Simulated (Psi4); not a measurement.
Geometry relaxation, with input and output: ICl (part 1 of 2)

The run: geometry relaxation of ICl (iodine monochloride), SMILES ClI. Method and program: HF/def2-TZVP, RHF, core potentials def2 (Psi4 1.11).

The geometry comes from this level: PBE0-D4/def2-TZVP.

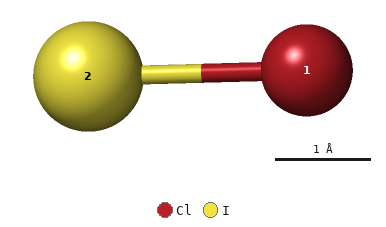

Fig. 1: The input geometry (ball-and-stick view, seen at a tilt; atoms are numbered from 1 in the order of the input).

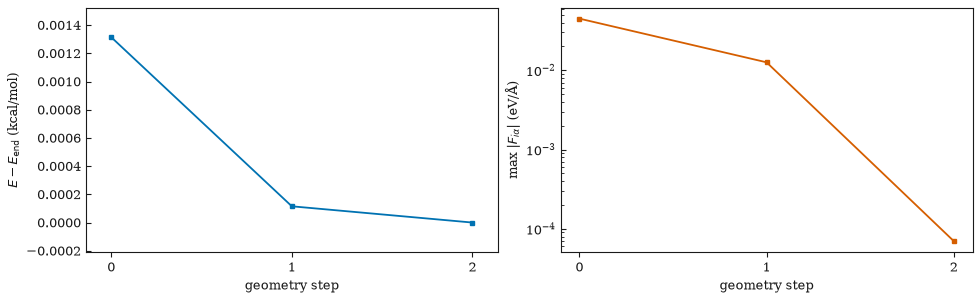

Fig. 2: Progress of the relaxation, step by step (steps are counted from 0). No atom moves by more than 0.005 Å after the best rigid fit. The energy falls by next to nothing (0.0 kcal/mol) in 2 geometry steps. The largest force component goes from 0.045 to under 0.0001 eV/Å.

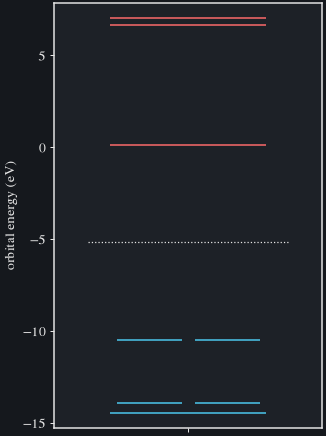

Fig. 3: Orbital energies near the frontier; the dotted line parts filled from empty levels, and levels within 0.02 eV of each other stand side by side. Highest filled −10.50 eV, lowest empty 0.13 eV, 10.63 eV apart.

The input that produced these results follows, with the program's output.

**Input file (calc.py)**
```python
import psi4

psi4.set_memory('1600 MB')
psi4.set_num_threads(1)
psi4.set_output_file('run.log', False)

m = psi4.geometry("""
0 1
Cl     0.000000     0.000000    -0.002580
I      0.000000     0.000000     2.309100
symmetry c1
""")

psi4.set_options({
    'basis': 'def2-TZVP',
    'puream': True,
    'scf_type': 'pk',
    'g_convergence': 'gau_tight',
    'geom_maxiter': 50,
})

E = psi4.optimize('scf', molecule=m)
print(f'scf energy: {E:.10f} Eh')
print(m.to_string(dtype='xyz', units='Angstrom'))
```

Launch command:
```bash
python calc.py
```

**Output**
```
-----------------------------------------

    			 OPTKING 3.0: for geometry optimizations

    			        with contributions from

    			-----------------------------------------

		 -- Optimization Parameters --
	GEOM_MAXITER                   =              50
	ALG_GEOM_MAXITER               =              50
	PRINT                          =               1
	OPT_TYPE                       =             MIN
	STEP_TYPE                      =             RFO
	PROGRAM                        =            PSI4
	STEEPEST_DESCENT_TYPE          =         OVERLAP
	CONJUGATE_GRADIENT_TYPE        =        FLETCHER
	OPT_COORDINATES                =        INTERNAL
	RFO_FOLLOW_ROOT                =           False
	RFO_ROOT                       =               0
	ACCEPT_SYMMETRY_BREAKING       =           False
	DYNAMIC_LVL                    =               0
	DYNAMIC_LVL_MAX                =               0
	IRC_STEP_SIZE                  =             0.2
	IRC_DIRECTION                  =         FORWARD
	IRC_POINTS                     =              20
	IRC_MODE                       =          NORMAL
	IRC_CONVERGENCE                =            -0.7
	INTRAFRAG_STEP_LIMIT           =             0.5
	INTRAFRAG_STEP_LIMIT_MIN       =           0.001
	INTRAFRAG_STEP_LIMIT_MAX       =             1.0
	INTERFRAG_STEP_LIMIT           =             0.5
	INTERFRAG_STEP_LIMIT_MIN       =           0.001
	INTERFRAG_STEP_LIMIT_MAX       =             1.0
	ENSURE_BT_CONVERGENCE          =           False
	SIMPLE_STEP_SCALING            =           False
	CONSECUTIVE_BACKSTEPS          =               0
	RFO_NORMALIZATION_MAX          =             100
	RSRFO_ALPHA_MAX                =     100000000.0
	PRINT_TRAJECTORY_XYZ_FILE      =           False
	WRITE_TRAJECTORY               =           False
	FROZEN_DISTANCE                =
	FRO
gradient() will perform analytic gradient computation.

   => Loading Basis Set <=

    Name: DEF2-TZVP
    Role: ORBITAL
    Keyword: BASIS

    !!!  WARNING: ECP capability is in beta. Please check occupations closely.  !!!

         ---------------------------------------------------------
                                   SCF
                              RHF Reference
                        1 Threads,   1525 MiB Core
         ---------------------------------------------------------

  ==> Geometry <==

    Molecular point group: c1
    Full point group: C_inf_v

    Geometry (in Angstrom), charge = 0, multiplicity = 1:

       Center              X                  Y                   Z               Mass
    ------------   -----------------  -----------------  -----------------  -----------------
         CL           0.000000000000     0.000000000000    -1.812296932551    34.968852682000
         I            0.000000000000     0.000000000000     0.499383067449   126.904471900000

  Running in c1 symmetry.

  Rotational constants: A = ************  B =      0.11507  C =      0.11507 [cm^-1]
  Rotational constants: A = ************  B =   3449.67948  C =   3449.67948 [MHz]
  Nuclear repulsion =   97.288688112000813

  Charge       = 0
  Multiplicity = 1
  Electrons    = 42
  Nalpha       = 21
  Nbeta        = 21

  ==> Algorithm <==

  SCF Algorithm Type is PK.
  DIIS enabled.
  MOM disabled.
  Fractional occupation disabled.
  Guess Type is SAD.
  Energy threshold   = 1.00e-08
  Density threshold  = 1.00e-08
  Integral threshold = 1.00e-12

  ==> Primary Basis <==

  Basis Set: DEF2-TZVP
    Blend: DEF2-TZVP
    Number of shells: 29
    Number of basis functions: 87
    Number of Cartesian functions: 101
    Spherical Harmonics?: true
    Max angular momentum: 3

  Core potential: DEF2-TZVP
    Number of shells: 4
    Number of ECP primitives: 29
    Number of ECP core electrons: 28
    Max angular momentum: 3

  ==> Integral Setup <==

  Using in-core PK algorithm.
   Calculation information:
      Number of atoms:                   2
      Number of AO shells:              29
      Number of primitives:             58
      Number of atomic orbitals:       101
      Number of basis functions:        87

      Integral cutoff                 1.00e-12
      Number of threads:                 1

  Performing in-core PK
  Using 14657412 doubles for integral storage.
  We computed 85521 shell quartets total.
  Whereas there are 94830 unique shell quartets.

  ==> DiskJK: Disk-Based J/K Matrices <==

    J tasked:                  Yes
    K tasked:                  Yes
    wK tasked:                  No
    Memory [MiB]:             1144
    Schwarz Cutoff:          1E-12

  Minimum eigenvalue in the overlap matrix is 5.4730020497E-03.
  Reciprocal condition number of the overlap matrix is 1.4381952461E-03.
    Using symmetric orthogonalization.

  ==> Pre-Iterations <==

  SCF Guess: Superposition of Atomic Densities via on-the-fly atomic UHF (no occupation information).

   -------------------------
    Irrep   Nso     Nmo
   -------------------------
     A         87      87
   -------------------------
    Total      87      87
   -------------------------

  ==> Iterations <==

                        Total Energy        Delta E     RMS |[F,P]|

   @RHF iter SAD:  -753.18569606903748   :21:55:43,42 INFO     [psi4.driver.driver:647] Return gradient(): -756.1656229458154
:21:55:43,43 INFO     [psi4.driver.driver:648] [[ 0.00000000  0.00000000 -0.00087257]
 [-0.00000000 -0.00000000  0.00087257]]
:21:55:43,47 INFO     [psi4.optking.molsys:949] Projected (PHP) Hessian matrix
	   0.142434

:21:55:43,47 INFO     [psi4.optking.opt_helper:183]
	         Geometry (au)                                       Gradient (au)
   0.0000000000   0.0000000000  -3.4247448605		   0.0000000000   0.0000000004  -0.0008725650
   0.0000000000   0.0000000000   0.9436972292		  -0.0000000000  -0.0000000004   0.0008725650

:21:55:43,48 INFO     [psi4.optking.stepAlgorithms:929] 	Using RFO solution 1.
:21:55:43,49 INFO     [psi4.optking.displace:100] 	Determining Cartesian step for fragment 1.
:21:55:43,49 INFO     [psi4.optking.displace:415] 	Successfully converged to displaced geometry.
:21:55:43,49 INFO     [psi4.optking.displace:416] 	RMS(dx):  2.564e-16 	Max(dx):  4.441e-16 	RMS(dq):  0.000e+00
:21:55:43,49 INFO     [psi4.optking.displace:172]

	        --- Internal Coordinate Step in ANG or DEG, aJ/ANG or AJ/DEG ---
	-------------------------------------------------------------------------------
	           Coordinate      Previous         Force          Change          New
	           ----------      --------        ------          ------        ------
	               R(1,2)       2.31168       -0.00719       -0.00324       2.30844
	-------------------------------------------------------------------------------

:21:55:43,50 INFO     [psi4.optking.stepAlgorithms:113] 	|target step| :    0.0061258495
:21:55:43,50 INFO     [psi4.optking.stepAlgorithms:114] 	gradient     :   -0.0008725650
:21:55:43,50 INFO     [psi4.optking.stepAlgorithms:115] 	hessian      :    0.1424344943
:21:55:43,50 INFO     [psi4.optking.stepAlgorithms:113] 	|target step| :    0.0061258495
:21:55:43,50 INFO     [psi4.optking.stepAlgorithms:114] 	gradient     :   -0.0008725650
:21:55:43,50 INFO     [psi4.optking.stepAlgorithms:115] 	hessian      :    0.1424344943
:21:55:43,50 INFO     [psi4.optking.stepAlgorithms:206] 	Norm of achieved step-size    0.0061258495
:21:55:43,50 INFO     [psi4.optking.stepAlgorithms:208] 	Norm of achieved step-size (cart):    0.0043316297
:21:55:43,50 INFO     [psi4.optking.opt_helper:165] Molsys:

	                            ===> Fragment 1 <==

	 Z (Atomic Numbers)          Masses                          Geom
	      17.000000            34.968853          0.00000000  0.00000000 -3.42168194
	      53.000000            126.904472         0.00000000  0.00000000  0.94063430

	 - Coordinate -           - BOHR/RAD -       - ANG/DEG -
	 R(1,2)           =         4.362316           2.308438

:21:55:43,51 INFO     [psi4.optking.convcheck:76] Performing convergence check.
:21:55:43,51 INFO     [psi4.optking.convcheck:282]
	                                 ==> Convergence Check <==

	Measures of convergence in internal coordinates in au.

	Criteria marked as inactive (o), active & met (*), and active & unmet ( ).

	----------------------------------------------------------------------------------------------~
	   Step    Total Energy     Delta E     Max Force     RMS Force      Max Disp      RMS Disp   ~
	----------------------------------------------------------------------------------------------~
	  Convergence Criteria              o    1.50e-05 *    1.00e-05 *    6.00e-05 *    4.00e-05 *~
	----------------------------------------------------------------------------------------------~
	     1    -756.16562295   -7.56e+02 o    8.73e-04      8.73e-04      6.13e-03      6.13e-03    ~
	----------------------------------------------------------------------------------------------

:21:55:43,51 INFO     [psi4.optking.stepAlgorithms:296] 	Convergence check returned False
:21:55:43,76 INFO     [psi4.driver.task_planner:259] PLANNING Atomic:  keywords={'GEOM_MAXITER': 50, 'SCF__GUESS': 'READ', 'G_CONVERGENCE': 'GAU_TIGHT', 'SCF__INTS_TOLERANCE': 1e-12, 'PUREAM': 1, 'SCF_TYPE': 'PK', 'function_kwargs': {}}
:21:55:43,79 INFO     [psi4.driver.driver:644] Compute gradient(): method=scf, basis=def2-tzvp, molecule=default, nre=97.42530724438777
 [-0.00000000 -0.00000000 -0.00024527]]

 	   0.182478

	   0.182478

	         Geometry (au)                                       Gradient (au)
   0.0000000000   0.0000000000  -3.4199423540		   0.0000000000   0.0000000000   0.0002452676
   0.0000000000   0.0000000000   0.9423738862		  -0.0000000000  -0.0000000000  -0.0002452676

	Current energy:      -756.1656248734
	Energy change for the previous step:
		Actual       :        -0.0000019276
		Projected    :        -0.0000026726

	        --- Internal Coordinate Step in ANG or DEG, aJ/ANG or AJ/DEG ---
	-------------------------------------------------------------------------------
	           Coordinate      Previous         Force          Change          New
	           ----------      --------        ------          ------        ------
	               R(1,2)       2.30844        0.00202        0.00071       2.30915
	-------------------------------------------------------------------------------

	                            ===> Fragment 1 <==

	 Z (Atomic Numbers)          Masses                          Geom
	      17.000000            34.968853          0.00000000  0.00000000 -3.42061440
	      53.000000            126.904472         0.00000000  0.00000000  0.94304593

	 - Coordinate -           - BOHR/RAD -       - ANG/DEG -
	 R(1,2)           =         4.363660           2.309150

	                                 ==> Convergence Check <==

	Measures of convergence in internal coordinates in au.

	Criteria marked as inactive (o), active & met (*), and active & unmet ( ).

	----------------------------------------------------------------------------------------------
	   Step    Total Energy     Delta E     Max Force     RMS Force      Max Disp      RMS Disp
	----------------------------------------------------------------------------------------------
	  Convergence Criteria              o    1.50e-05 *    1.00e-05 *    6.00e-05 *    4.00e-05 *
	----------------------------------------------------------------------------------------------
	     2    -756.16562487   -1.93e-06 o    2.45e-04      2.45e-04      1.34e-03      1.34e-03    ~
	----------------------------------------------------------------------------------------------

 [ 0.00000000 -0.00000000  0.00000132]]

 	   0.182202

	   0.182202

	         Geometry (au)                                       Gradient (au)
   0.0000000000   0.0000000000  -3.4209960871		  -0.0000000000   0.0000000000  -0.0000013184
   0.0000000000   0.0000000000   0.9426642450		   0.0000000000  -0.0000000000   0.0000013184

	Current energy:      -756.1656250377
	Energy change for the previous step:
		Actual       :        -0.0000001642
		Projected    :        -0.0000001648

	        --- Internal Coordinate Step in ANG or DEG, aJ/ANG or AJ/DEG ---
	-------------------------------------------------------------------------------
	           Coordinate      Previous         Force          Change          New
	           ----------      --------        ------          ------        ------
	               R(1,2)       2.30915       -0.00001       -0.00000       2.30915
	-------------------------------------------------------------------------------

	                            ===> Fragment 1 <==

	 Z (Atomic Numbers)          Masses                          Geom
	      17.000000            34.968853          0.00000000  0.00000000 -3.42099247
	      53.000000            126.904472         0.00000000  0.00000000  0.94266063

	 - Coordinate -           - BOHR/RAD -       - ANG/DEG -
	 R(1,2)           =         4.363653           2.309146

	                                 ==> Convergence Check <==

	Measures of convergence in internal coordinates in au.

	Criteria marked as inactive (o), active & met (*), and active & unmet ( ).

	----------------------------------------------------------------------------------------------
	   Step    Total Energy     Delta E     Max Force     RMS Force      Max Disp      RMS Disp
	----------------------------------------------------------------------------------------------
	  Convergence Criteria              o    1.50e-05 *    1.00e-05 *    6.00e-05 *    4.00e-05 *
	----------------------------------------------------------------------------------------------
	     3    -756.16562504   -1.64e-07 o    1.32e-06 *    1.32e-06 *    7.24e-06 *    7.24e-06 *  ~
	----------------------------------------------------------------------------------------------

	                      ===> Final Convergence Report <===
```

Time and hardware: the Psi4 run behind this (2 atoms in its input) took 30 s of wall time on one thread of Intel Xeon at 2.7 GHz. The host was shared with other jobs, which can slow a run.
